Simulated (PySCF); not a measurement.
# 4-methyl-2,3-dihydrofuran (C₅H₈O): runs on many settings

Aim: see how 4-methyl-2,3-dihydrofuran (C₅H₈O) (`CC1=COCC1`) answers to the choice of functional, basis, grid and SCF options.

The runs use PySCF 2.14.0, with density-fitted response routines of our own; the level of theory stands in each step. All values are computed, except where a source is named. Atoms count from 0, in the outputs and in this text.

**1. Starting geometry**

14 atoms, charge 0, multiplicity 1; geometry from: GFN2-xTB.

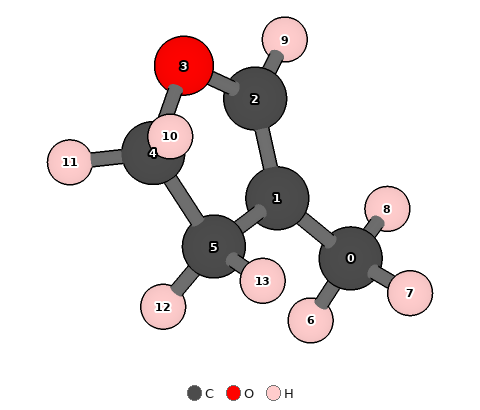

As it starts; carbon dark grey, oxygen red, hydrogen pink, atoms numbered.

**2. NMR shieldings: PBE0/6-311+G(2d,p) in chloroform**

What the job is given:

```
{"job": {"kind": "nmr", "xc": "PBE0", "basis": "6-311+G(2d,p)", "solvent": "chloroform", "pop": true}, "charge": 0, "multiplicity": 1}
C      1.954900     0.232122    -0.036943
C      0.475979     0.231451     0.115543
C     -0.291148     1.061135     0.810184
O     -1.629839     0.797985     0.757623
C     -1.808825    -0.352313    -0.070731
C     -0.413566    -0.795971    -0.545805
H      2.229894     0.322315    -1.088078
H      2.375869    -0.701316     0.337889
H      2.393833     1.060567     0.512524
H     -0.021134     1.910776     1.410008
H     -2.311025    -1.120895     0.525014
H     -2.465098    -0.071326    -0.900256
H     -0.320016    -0.766890    -1.633322
H     -0.170503    -1.808111    -0.215816
```

Method: GIAO PBE0/6-311+G(2d,p) NMR shielding, non-relativistic, IEF-PCM chloroform.

Launch:

```sh
$ OMP_NUM_THREADS=1 python probes_run.py task.json out
```

This one command runs all jobs of the session in turn.

The log of the run:

```text
coarse grid: 11480 points
cycle   1  E = -270.2506063678  dE =  8.553e-01  |g| = 5.263e-01  |ddm| = 3.543e+00
cycle   2  E = -270.2148311863  dE =  3.578e-02  |g| = 7.064e-01  |ddm| = 1.375e+00
cycle   3  E = -270.3057561855  dE = -9.092e-02  |g| = 9.693e-02  |ddm| = 8.198e-01
cycle   4  E = -270.3071741570  dE = -1.418e-03  |g| = 4.311e-02  |ddm| = 1.460e-01
cycle   5  E = -270.3075774158  dE = -4.033e-04  |g| = 1.367e-02  |ddm| = 6.209e-02
cycle   6  E = -270.3076188874  dE = -4.147e-05  |g| = 3.813e-03  |ddm| = 1.698e-02
cycle   7  E = -270.3076221203  dE = -3.233e-06  |g| = 3.347e-04  |ddm| = 5.317e-03
final grid: 110224 points
cycle   8  E = -270.3066151737  dE = -4.580e-05  |g| = 1.163e-02  |ddm| = 1.432e-01
cycle   9  E = -270.3065807977  dE =  3.438e-05  |g| = 1.791e-02  |ddm| = 2.795e-02
cycle  10  E = -270.3066398376  dE = -5.904e-05  |g| = 2.099e-03  |ddm| = 1.719e-02
cycle  11  E = -270.3066408024  dE = -9.647e-07  |g| = 3.002e-04  |ddm| = 2.157e-03
cycle  12  E = -270.3066408151  dE = -1.278e-08  |g| = 1.720e-04  |ddm| = 4.357e-04
cycle  13  E = -270.3066408222  dE = -7.105e-09  |g| = 2.317e-05  |ddm| = 2.123e-04
cycle  14  E = -270.3066408224  dE = -1.177e-10  |g| = 5.874e-06  |ddm| = 6.290e-05
converged SCF energy = -270.3066408224

GIAO shielding tensors (ppm)
atom      isotropic    diamagn.    paramagn.     s11        s22        s33       span
  0 C      176.818     251.200     -74.382    161.529    177.833    191.093     29.564
  1 C       72.821     234.518    -161.698    -24.102    102.670    139.894    163.996
  2 C       43.982     259.873    -215.891    -42.775     85.960     88.760    131.536
  3 O      219.534     372.309    -152.776    163.166    182.529    312.905    149.739
  4 C      118.456     237.418    -118.961     75.588    106.505    173.276     97.689
  5 C      150.815     239.269     -88.454    124.025    154.577    173.843     49.818
  6 H       30.338      30.676      -0.339     26.151     28.182     36.680     10.529
  7 H       30.325      30.695      -0.370     26.124     28.153     36.698     10.573
  8 H       29.894      31.205      -1.311     25.621     28.766     35.295      9.673
  9 H       25.662      31.581      -5.919     23.578     25.381     28.026      4.449
 10 H       27.258      29.292      -2.034     22.831     26.984     31.960      9.128
 11 H       27.259      29.309      -2.050     22.840     26.982     31.955      9.115
 12 H       29.061      29.771      -0.710     25.183     27.809     34.192      9.010
 13 H       29.057      29.754      -0.697     25.174     27.813     34.184      9.010
```

It took 23 s on 1 thread of Arm Neoverse V1, shared host; peak memory 0.96 GiB.

No reference compound was run at this level, so shieldings alone are listed. Atoms listed in one row are averaged.

| atoms | environment | σ (ppm) |
| --- | --- | --- |
| C2 | alkene carbon bearing oxygen | 44.0 |
| C1 | β carbon of an enol-ether or enamine type C=C | 72.8 |
| C4 | sp3 CH2 bonded to O | 118.5 |
| C5 | allylic sp3 CH2 | 150.8 |
| C0 | allylic methyl carbon | 176.8 |
| H9 | hydrogen on an alkene carbon bearing oxygen | 25.66 |
| H10, H11 | hydrogen on an sp3 CH2 bonded to O | 27.26 |
| H12, H13 | hydrogen on an allylic sp3 CH2 | 29.06 |
| H6, H7, H8 | hydrogen on an allylic methyl carbon | 30.19 |
| O3 | ether oxygen | 219.5 |

Charges from the same density, by scheme (e):

| atoms | IAO | Hirshfeld | ESP fit |
| --- | --- | --- | --- |
| C0 | -0.44 | -0.12 | -0.89 |
| C1 | -0.06 | -0.04 | 0.32 |
| C2 | 0.01 | -0.01 | -0.22 |
| O3 | -0.38 | -0.16 | -0.28 |
| C4 | -0.07 | 0.01 | -0.11 |
| C5 | -0.29 | -0.08 | -0.05 |

ESP fit charges:

C0 -0.89; C1 0.32; C2 -0.22; O3 -0.28; C4 -0.11; C5 -0.05; H6 0.23; H7 0.23; H8 0.23; H9 0.20; H10 0.11; H11 0.11; H12 0.05; H13 0.05

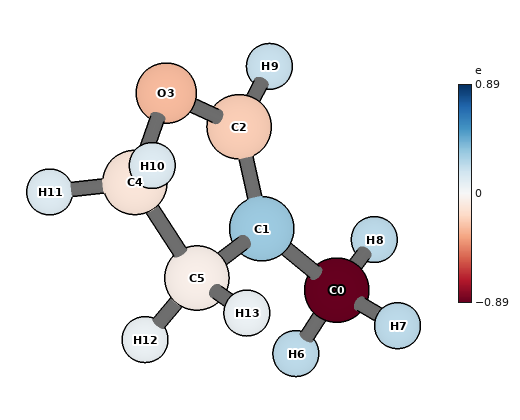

ESP fit charges, as colours on the atoms.

Mulliken charges and Mayer bond orders break down with diffuse functions, so they are left out here.

With diffuse functions Mulliken charges and Mayer bond orders lose their meaning; the other schemes are steadier.

Ring of atoms C1, C2, O3, C4, C5: NICS(0) -3.1, NICS(1) -0.9, NICS(1)zz -1.7 ppm (means of both faces). The ring holds saturated atoms, so no π current runs round it: these values come from its σ bonds, any local π bonds and neighbouring rings, and say nothing of aromaticity.

**3. Spin-spin couplings: PW91/cc-pVDZ**

Settings changed since step 2:

```diff
@@ -1,4 +1,4 @@
-{"job": {"kind": "nmr", "xc": "PBE0", "basis": "6-311+G(2d,p)", "solvent": "chloroform", "pop": true}, "charge": 0, "multiplicity": 1}
+{"job": {"kind": "j", "xc": "PW91", "basis": "cc-pVDZ", "scf": {"max_cycle": 87}}, "charge": 0, "multiplicity": 1}
 C      1.954900     0.232122    -0.036943
-C      0.475979     0.231451     0.115543
+C      0.771763     0.231585     0.085046
 C     -0.291148     1.061135     0.810184
```

Level: PW91/cc-pVDZ indirect spin-spin coupling, non-relativistic, gas phase.

The log of the run:

```text
final grid: 110224 points
cycle   1  E = -270.1815350954  dE =  8.835e-01  |g| = 7.158e-01  |ddm| = 7.587e+00
cycle   2  E = -269.9628487982  dE =  2.187e-01  |g| = 1.215e+00  |ddm| = 3.180e+00
cycle   3  E = -270.2901666836  dE = -3.273e-01  |g| = 2.213e-01  |ddm| = 1.961e+00
cycle   4  E = -270.2983876129  dE = -8.221e-03  |g| = 1.370e-01  |ddm| = 5.139e-01
cycle   5  E = -270.3026836525  dE = -4.296e-03  |g| = 6.690e-02  |ddm| = 2.768e-01
cycle   6  E = -270.3037638375  dE = -1.080e-03  |g| = 8.579e-03  |ddm| = 9.560e-02
cycle   7  E = -270.3037792832  dE = -1.545e-05  |g| = 3.053e-03  |ddm| = 1.662e-02
cycle   8  E = -270.3037815194  dE = -2.236e-06  |g| = 4.463e-04  |ddm| = 5.407e-03
cycle   9  E = -270.3037815619  dE = -4.249e-08  |g| = 1.931e-04  |ddm| = 1.017e-03
cycle  10  E = -270.3037815707  dE = -8.840e-09  |g| = 4.996e-05  |ddm| = 3.891e-04
cycle  11  E = -270.3037815714  dE = -6.389e-10  |g| = 1.854e-05  |ddm| = 1.133e-04
converged SCF energy = -270.3037815714

Indirect spin-spin couplings (Hz)
  i      j    bonds     total        FC       PSO       DSO        SD
  0 C    1 C    1     83.428    86.785    -3.578     0.221         -
  0 C    2 C    2      0.097     0.410    -0.254    -0.059         -
  0 C    3 O    3      0.936     0.806     0.075     0.055         -
  0 C    4 C    3      1.761     1.807     0.039    -0.084         -
  0 C    5 C    2      0.692     0.944    -0.211    -0.041         -
  0 C    6 H    1    127.787   125.792     0.981     1.014         -
  0 C    7 H    1    127.753   125.757     0.982     1.014         -
  0 C    8 H    1    122.407   120.416     0.985     1.006         -
  0 C    9 H    3      1.129     1.274     0.046    -0.190         -
  0 C   10 H    4     -0.518    -0.397     0.227    -0.348         -
  0 C   11 H    4     -0.513    -0.391     0.227    -0.349         -
  0 C   12 H    3      0.875     0.928     0.087    -0.140         -
  0 C   13 H    3      0.886     0.939     0.086    -0.139         -
  1 C    2 C    1     77.341    85.331    -8.273     0.283         -
  1 C    3 O    2      1.104    -0.425     1.523     0.006         -
  1 C    4 C    2      2.500     2.905    -0.435     0.031         -
  1 C    5 C    1     35.622    35.698    -0.330     0.254         -
  1 C    6 H    2    -19.710   -19.315    -0.053    -0.342         -
  1 C    7 H    2    -20.038   -19.650    -0.049    -0.340         -
  1 C    8 H    2     -5.989    -5.429    -0.203    -0.357         -
  1 C    9 H    2      8.157     9.654    -1.341    -0.155         -
  1 C   10 H    3      1.445     1.756    -0.075    -0.236         -
  1 C   11 H    3      1.446     1.758    -0.075    -0.237         -
  1 C   12 H    2     -3.718    -3.885     0.050     0.117         -
  1 C   13 H    2     -3.738    -3.905     0.049     0.118         -
  2 C    3 O    1     20.513    16.652     3.990    -0.128         -
  2 C    4 C    2     -3.215    -2.935    -0.274    -0.006         -
  2 C    5 C    2      4.568     4.591    -0.100     0.077         -
  2 C    6 H    3     23.364    23.525     0.163    -0.324         -
  2 C    7 H    3     23.459    23.619     0.156    -0.316         -
  2 C    8 H    3     15.107    15.502    -0.490     0.095         -
  2 C    9 H    1    164.539   163.889    -0.311     0.961         -
  2 C   10 H    3      0.547     0.832     0.151    -0.436         -
  2 C   11 H    3      0.572     0.857     0.152    -0.437         -
  2 C   12 H    3      3.505     3.723     0.034    -0.252         -
  2 C   13 H    3      3.537     3.754     0.034    -0.251         -
  3 O    4 C    1     15.680    17.207    -1.395    -0.132         -
  3 O    5 C    2      0.174    -0.086     0.261    -0.002         -
  3 O    6 H    4     -3.900    -3.872    -0.204     0.176         -
  3 O    7 H    4     -4.006    -3.978    -0.203     0.175         -
  3 O    8 H    4     -0.494    -0.690     0.041     0.155         -
  3 O    9 H    2    -19.719   -19.927     0.056     0.152         -
  3 O   10 H    2     -6.130    -5.583    -0.618     0.071         -
  3 O   11 H    2     -6.136    -5.587    -0.621     0.071         -
  3 O   12 H    3     -1.092    -1.222    -0.068     0.198         -
  3 O   13 H    3     -1.094    -1.223    -0.068     0.198         -
  4 C    5 C    1     62.361    62.748    -0.617     0.230         -
  4 C    6 H    4     -0.674    -0.603     0.165    -0.236         -
  4 C    7 H    4     -0.689    -0.617     0.164    -0.236         -
  4 C    8 H    4     -0.516    -0.414     0.223    -0.326         -
  4 C    9 H    3      9.163     9.406     0.380    -0.623         -
  4 C   10 H    1    149.217   148.412    -0.155     0.960         -
  4 C   11 H    1    149.246   148.442    -0.156     0.960         -
  4 C   12 H    2      0.965     1.095    -0.043    -0.087         -
  4 C   13 H    2      0.947     1.079    -0.046    -0.085         -
  5 C    6 H    3      6.146     6.179    -0.016    -0.016         -
  5 C    7 H    3      5.911     5.945    -0.013    -0.021         -
  5 C    8 H    3     17.437    17.635     0.235    -0.433         -
  5 C    9 H    3      3.896     4.071     0.295    -0.471         -
  5 C   10 H    2      0.520     0.643     0.020    -0.144         -
  5 C   11 H    2      0.555     0.678     0.022    -0.146         -
  5 C   12 H    1    138.526   137.067     0.610     0.849         -
  5 C   13 H    1    138.457   136.995     0.612     0.850         -
  6 H    7 H    2    -30.217   -29.864     2.039    -2.392         -
  6 H    8 H    2    -12.330   -11.933     2.096    -2.493         -
  6 H    9 H    4     -7.310    -6.878     0.917    -1.349         -
  6 H   10 H    5      0.363     0.740     0.887    -1.264         -
  6 H   11 H    5      1.662     1.895     0.515    -0.749         -
  6 H   12 H    4     -3.284    -3.525    -0.601     0.842         -
  6 H   13 H    4     -2.946    -2.743     0.500    -0.703         -
  7 H    8 H    2    -12.466   -12.068     2.096    -2.494         -
  7 H    9 H    4     -7.480    -7.056     0.897    -1.320         -
  7 H   10 H    5      1.689     1.920     0.510    -0.741         -
  7 H   11 H    5      0.392     0.771     0.890    -1.270         -
  7 H   12 H    4     -2.999    -2.787     0.522    -0.734         -
  7 H   13 H    4     -3.385    -3.623    -0.594     0.831         -
  8 H    9 H    4      0.227    -0.016    -0.724     0.967         -
  8 H   12 H    4     -2.237    -1.742     1.122    -1.617         -
  8 H   13 H    4     -2.279    -1.780     1.130    -1.629         -
  9 H   10 H    4     -0.833    -0.107     1.343    -2.069         -
  9 H   11 H    4     -0.833    -0.106     1.346    -2.073         -
  9 H   12 H    4     -2.081    -1.414     1.209    -1.876         -
  9 H   13 H    4     -2.086    -1.420     1.207    -1.873         -
 10 H   11 H    2     -6.602    -6.122     1.680    -2.161         -
 10 H   12 H    3      4.405     5.104     1.336    -2.036         -
 10 H   13 H    3      8.178     7.953    -0.215     0.441         -
 11 H   12 H    3      8.120     7.900    -0.206     0.427         -
 11 H   13 H    3      4.409     5.109     1.337    -2.037         -
 12 H   13 H    2     -9.641    -9.290     1.754    -2.104         -
```

It took 14 s on 1 thread of Arm Neoverse V1, shared host.

A normal end doesn't make this result sound: one atom of the first bond was moved so that the bond is 0.8 times as long. Its HOMO lies at -3.91 eV, against -5.83 eV in step 2 (PBE0/6-311+G(2d,p)), a different level, so the two don't compare directly.

[end of part 1 of 2]
